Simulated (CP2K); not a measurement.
# C2H5GeN (SMILES C1=[N][GeH2][CH2]1) at PBE0/TZV2P-MOLOPT-PBE0-GTH (core potential)

What is the energy change on altering one bond length of C2H5GeN at PBE0/TZV2P-MOLOPT-PBE0-GTH (core potential)? 

The results are computed with CP2K 2026.2.

## Step 1: Starting point

C2H5GeN has 9 atoms, charge 0, and is taken as a singlet. SMILES: `C1=[N][GeH2][CH2]1`. Geometry: relaxed at PBE0-D4/def2-TZVP.

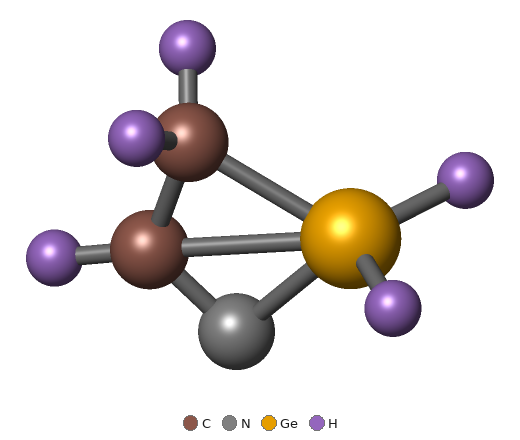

The structure, seen from a chosen angle (carbon brown, nitrogen grey, germanium amber, hydrogen purple).

## Step 2: The energy at PBE0/TZV2P-MOLOPT-PBE0-GTH (core potential)

mol.inp

```
&GLOBAL
   PROJECT mol
   RUN_TYPE ENERGY
   PRINT_LEVEL MEDIUM
&END GLOBAL
&FORCE_EVAL
   METHOD QS
   &DFT
      BASIS_SET_FILE_NAME BASIS_MOLOPT_UZH
      BASIS_SET_FILE_NAME BASIS_ADMM_UZH
      POTENTIAL_FILE_NAME POTENTIAL_UZH
      CHARGE 0
      MULTIPLICITY 1
      &QS
         METHOD GPW
         EPS_DEFAULT 1.0E-10
      &END QS
      &MGRID
         CUTOFF 400
         REL_CUTOFF 50
         NGRIDS 4
      &END MGRID
      &POISSON
         PERIODIC NONE
         POISSON_SOLVER MULTIPOLE
      &END POISSON
      &SCF
         SCF_GUESS ATOMIC
         EPS_SCF 1.0E-06
         MAX_SCF 80
         ADDED_MOS 5
         &DIAGONALIZATION
            ALGORITHM STANDARD
         &END DIAGONALIZATION
         &MIXING
            METHOD DIRECT_P_MIXING
            ALPHA 0.4
         &END MIXING
      &END SCF
      &XC
         &XC_FUNCTIONAL
            &PBE
               SCALE_X 0.75
               SCALE_C 1.0
            &END PBE
         &END XC_FUNCTIONAL
         &HF
            FRACTION 0.25
            &SCREENING
               EPS_SCHWARZ 1.0E-09
               SCREEN_ON_INITIAL_P F
            &END SCREENING
            &INTERACTION_POTENTIAL
               POTENTIAL_TYPE COULOMB
            &END INTERACTION_POTENTIAL
            &MEMORY
               MAX_MEMORY 1050
            &END MEMORY
         &END HF
      &END XC
      &AUXILIARY_DENSITY_MATRIX_METHOD
         ADMM_TYPE ADMMS
         EXCH_CORRECTION_FUNC PBEX
      &END AUXILIARY_DENSITY_MATRIX_METHOD
      &PRINT
         &MOMENTS
            PERIODIC F
            REFERENCE COM
            MAX_MOMENT 1
         &END MOMENTS
         &MO ON
            ENERGIES T
            OCCUPATION_NUMBERS T
            NDIGITS 6
            &EACH
               QS_SCF 0
            &END EACH
            ADD_LAST NUMERIC
         &END MO
         &HIRSHFELD OFF
         &END HIRSHFELD
      &END PRINT
   &END DFT
   &SUBSYS
      &CELL
         ABC [angstrom] 10.5 10.2 10.6
         PERIODIC NONE
      &END CELL
      &COORD
         UNIT bohr
         C     -0.3530008    -1.0387825    -2.0316446
         N      1.9575673    -0.3448750    -2.1571224
         Ge     1.7081234     1.0593805     1.1584021
         C     -1.6731635    -0.3724650     0.4129052
         H     -1.2766990    -2.0399594    -3.5969047
         H      1.9964957     3.9478268     1.2927616
         H      3.3561536    -0.2399952     3.1685038
         H     -3.2512738     0.9399498     0.2022007
         H     -2.2971511    -1.9987633     1.5187729
      &END COORD
      &TOPOLOGY
         &CENTER_COORDINATES
         &END CENTER_COORDINATES
      &END TOPOLOGY
      &KIND C
         BASIS_SET ORB TZV2P-MOLOPT-PBE0-GTH-q4
         BASIS_SET AUX_FIT admm-tzp-q4
         POTENTIAL GTH-PBE0-q4
      &END KIND
      &KIND N
         BASIS_SET ORB TZV2P-MOLOPT-PBE0-GTH-q5
         BASIS_SET AUX_FIT admm-tzp-q5
         POTENTIAL GTH-PBE0-q5
      &END KIND
      &KIND Ge
         BASIS_SET ORB TZV2P-MOLOPT-PBE0-GTH-q4
         BASIS_SET AUX_FIT admm-tzp-q4
         POTENTIAL GTH-PBE0-q4
      &END KIND
      &KIND H
         BASIS_SET ORB TZV2P-MOLOPT-PBE0-GTH-q1
         BASIS_SET AUX_FIT admm-tzp-q1
         POTENTIAL GTH-PBE0-q1
      &END KIND
   &END SUBSYS
&END FORCE_EVAL
```

Started as:

```console
$ OMP_NUM_THREADS=1 cp2k.psmp -i mol.inp > mol.out 2>&1
```

Standard output, shortened:

```text
CP2K| version string:                                       CP2K version 2026.2
[...]
 GLOBAL| Method name                                                        CP2K
[...]
 GLOBAL| Run type                                                         ENERGY
[...]
 DFT| Spin restricted Kohn-Sham (RKS) calculation                            RKS
 DFT| Multiplicity                                                             1
[...]
 DFT| Charge                                                                   0
[...]
 FUNCTIONAL| PBE:
 QS| Method:                                                                 GPW
[...]
 QS| Density cutoff [a.u.]:                                                200.0
[...]
 QS| Relative density cutoff [a.u.]:                                        25.0
[...]
                             - Atoms:                                          9
[...]
                             - Spherical basis functions:                    186
[...]
 Number of electrons:                                                         22
[...]
     1 P_Mix/Diag. 0.40E+00    5.0     1.34065002       -25.9736102959 -2.60E+01
[...]
    17 DIIS/Diag.  0.21E-06    3.0     0.00000027       -28.1197957709 -2.44E-12
  *** SCF run converged in    17 steps ***
[...]
  Overlap energy of the core charge distribution:               0.00000232127220
  Self energy of the core charge distribution:                -66.87409413557448
  Core Hamiltonian energy:                                     19.85411669837376
  Hartree energy:                                              27.78613029747441
  Exchange-correlation energy:                                 -6.85879585045638
  Hartree-Fock Exchange energy:                                -2.02715510200277
  Total energy:                                               -28.11979577091326
[...]
                     Mulliken Population Analysis
 #  Atom  Element  Kind  Atomic population                           Net charge
       1     C        1          3.956915                              0.043085
       2     N        2          5.324935                             -0.324935
       3     Ge       3          3.650350                              0.349650
       4     C        1          4.223875                             -0.223875
       5     H        4          0.931133                              0.068867
       6     H        4          1.033808                             -0.033808
       7     H        4          1.033918                             -0.033918
       8     H        4          0.922356                              0.077644
       9     H        4          0.922710                              0.077290
 # Total charge                             22.000000                 -0.000000
[...]
  Dipole moment [Debye]
    X= -0.1827867E+01 Y=  0.2050585E+00 Z=  0.1764735E+01  Total=      2.5490069
 ENERGY| Total FORCE_EVAL ( QS ) energy [hartree]            -28.119795770913257
[...]
```

Run time: 52 s. Hardware: 1 thread of Arm Neoverse V1, shared host; peak memory 1 GiB.

## Step 3: The distorted shape, same level

molecule.inp

```
&global
   project_name molecule
   run_type ENERGY
   print_level MEDIUM
&end global

&force_eval
   method Quickstep
   &dft
      basis_set_file_name BASIS_MOLOPT_UZH
      basis_set_file_name BASIS_ADMM_UZH
      potential_file_name POTENTIAL_UZH
      &qs
         method GPW
         eps_default 1.0E-10
      &end qs
      &mgrid
         cutoff 400
         rel_cutoff 50
         ngrids 4
      &end mgrid
      &poisson
         periodic NONE
         poisson_solver MULTIPOLE
      &end poisson
      &scf
         scf_guess ATOMIC
         eps_scf 1.0E-06
         max_scf 100
         added_mos 3
         &diagonalization
            algorithm STANDARD
         &end diagonalization
         &mixing
            method DIRECT_P_MIXING
            alpha 0.4
         &end mixing
      &end scf
      &xc
         &xc_functional
            &pbe
               scale_x 0.75
               scale_c 1.0
            &end pbe
         &end xc_functional
         &hf
            fraction 0.25
            &screening
               eps_schwarz 1.0E-09
            &end screening
            &memory
               max_memory 1050
            &end memory
         &end hf
      &end xc
      &auxiliary_density_matrix_method
         admm_type ADMMS
         exch_correction_func PBEX
      &end auxiliary_density_matrix_method
      &print
         &moments
            periodic F
            reference COM
            max_moment 1
         &end moments
         &mo ON
            energies T
            occupation_numbers T
            ndigits 6
            &each
               qs_scf 0
            &end each
            add_last NUMERIC
         &end mo
         &hirshfeld OFF
         &end hirshfeld
      &end print
   &end dft
   &subsys
      &cell
         abc 10.5 10.4 11
         periodic NONE
      &end cell
      &coord
         C      5.035450     4.277959     4.745340
         N      6.258150     4.645159     4.678940
         Ge     6.126150     5.388259     6.433440
         C      4.336850     4.630559     6.038940
         H      4.302233     3.483241     3.502860
         H      6.278750     6.916759     6.504540
         H      6.998250     4.700659     7.497140
         H      3.501750     5.325059     5.927440
         H      4.006650     3.769959     6.624140
      &end coord
      &kind C
         basis_set ORB TZV2P-MOLOPT-PBE0-GTH-q4
         basis_set AUX_FIT admm-tzp-q4
         potential GTH-PBE0-q4
      &end kind
      &kind N
         basis_set ORB TZV2P-MOLOPT-PBE0-GTH-q5
         basis_set AUX_FIT admm-tzp-q5
         potential GTH-PBE0-q5
      &end kind
      &kind Ge
         basis_set ORB TZV2P-MOLOPT-PBE0-GTH-q4
         basis_set AUX_FIT admm-tzp-q4
         potential GTH-PBE0-q4
      &end kind
      &kind H
         basis_set ORB TZV2P-MOLOPT-PBE0-GTH-q1
         basis_set AUX_FIT admm-tzp-q1
         potential GTH-PBE0-q1
      &end kind
   &end subsys
&end force_eval
```

Started as:

```console
$ OMP_NUM_THREADS=1 cp2k.psmp -i molecule.inp -o molecule.out
```

Standard output, shortened:

```text
CP2K| version string:                                       CP2K version 2026.2
[...]
 GLOBAL| Method name                                                        CP2K
[...]
 GLOBAL| Run type                                                         ENERGY
[...]
 DFT| Spin restricted Kohn-Sham (RKS) calculation                            RKS
 DFT| Multiplicity                                                             1
[...]
 DFT| Charge                                                                   0
[...]
 FUNCTIONAL| PBE:
 QS| Method:                                                                 GPW
[...]
 QS| Density cutoff [a.u.]:                                                200.0
[...]
 QS| Relative density cutoff [a.u.]:                                        25.0
[...]
                             - Atoms:                                          9
[...]
                             - Spherical basis functions:                    186
[...]
 Number of electrons:                                                         22
[...]
     1 P_Mix/Diag. 0.40E+00    5.4     1.15066261       -25.9671635976 -2.60E+01
[...]
    16 DIIS/Diag.  0.13E-05    3.7     0.00000099       -28.0481294664 -8.34E-12
  *** SCF run converged in    16 steps ***
[...]
  Overlap energy of the core charge distribution:               0.00000203627787
  Self energy of the core charge distribution:                -66.87409413557448
  Core Hamiltonian energy:                                     19.50250388954579
  Hartree energy:                                              28.06702449643659
  Exchange-correlation energy:                                 -6.75590908996603
  Hartree-Fock Exchange energy:                                -1.98765666314903
  Total energy:                                               -28.04812946642928
[...]
  Dipole moment [Debye]
    X= -0.1346548E+01 Y=  0.7300433E+00 Z=  0.2583796E+01  Total=      3.0036908
 ENERGY| Total FORCE_EVAL ( QS ) energy [hartree]            -28.048129466429280
[...]
```

Run time: 57 s. Hardware: 1 thread of Arm Neoverse V1, shared host; peak memory 1.1 GiB.

## Step 4: Results

At PBE0/TZV2P-MOLOPT-PBE0-GTH (core potential):

```
                                                         quantity         value
                                        first shape: total energy  -28.11980 Eh
                                       first shape: dipole moment        2.55 D
                                         first shape: HOMO energy      -6.92 eV
                                         first shape: LUMO energy      -0.27 eV
                                       first shape: HOMO–LUMO gap       6.65 eV
                                    distorted shape: total energy  -28.04813 Eh
                                   distorted shape: dipole moment        3.00 D
                                     distorted shape: HOMO energy      -6.96 eV
                                     distorted shape: LUMO energy      -0.29 eV
                                   distorted shape: HOMO–LUMO gap       6.67 eV
energy change with the C1–H5 bond stretched from 1.098 to 1.647 Å      1.950 eV
```

With the C1–H5 bond stretched from 1.098 to 1.647 Å the energy rises by 1.95 eV (188 kJ/mol).
